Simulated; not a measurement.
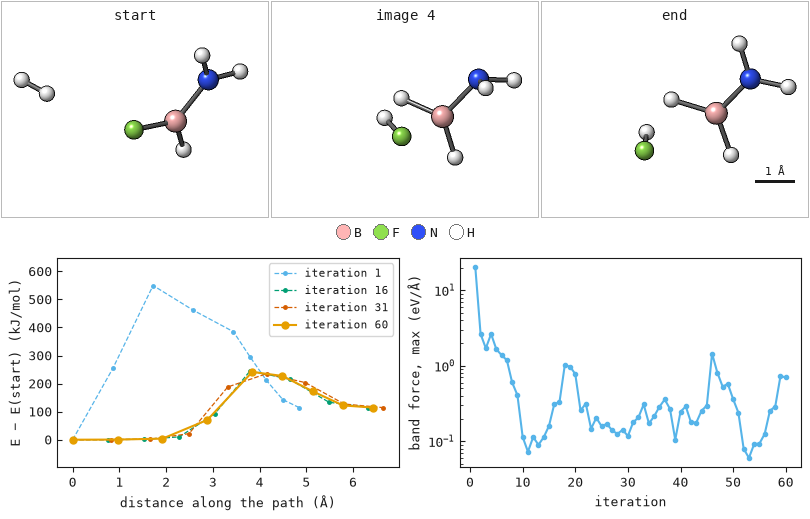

A search for the minimum-energy path of BNH$_{5}$F, made up at the start of BNH3F and H2 by the nudged elastic band. Images are numbered from 0 (start) to 8 (end). The plot follows the band through its iterations. A ball-and-stick model, seen at a tilt.

Level of theory: RKS PBE0-D4/def2-SVP. Run with 7 movable images; climbing image; force threshold 0.05 eV/Å; iteration limit 60; starting path through a guess of the saddle point.

Question: How did the profile develop, and is the result final?

Answer: The result isn't final. The band hadn't converged when the run stopped after 60 iterations. The largest component of the band force went from 20 to 0.7 eV/Å. The barrier read from it is provisional: over the last two iterations the highest image moved from 245.2 kJ/mol to 241.5 kJ/mol. The first iteration put the highest image at 549.5 kJ/mol. The energy climbs by 241.5 kJ/mol to image 4 and then falls by 127.2 kJ/mol, so the end point sits at +114.4 kJ/mol.

Limits of the set-up: the start holds two separate molecules, 2.5 Å apart at their closest, whose relative position is a soft coordinate.

The PBE0-D4/def2-SVP path search behind this (8 atoms in its input) lasted 11 min of wall time on one thread of Arm Neoverse V1, with a peak memory of 0.12 GiB. Command: `dft run input.yaml --threads 1 --pin off --max-ram 2048MiB --backend cpu --events-out ev --progress --plain --runs-dir out`. The host was shared with other jobs. The program was a development build.
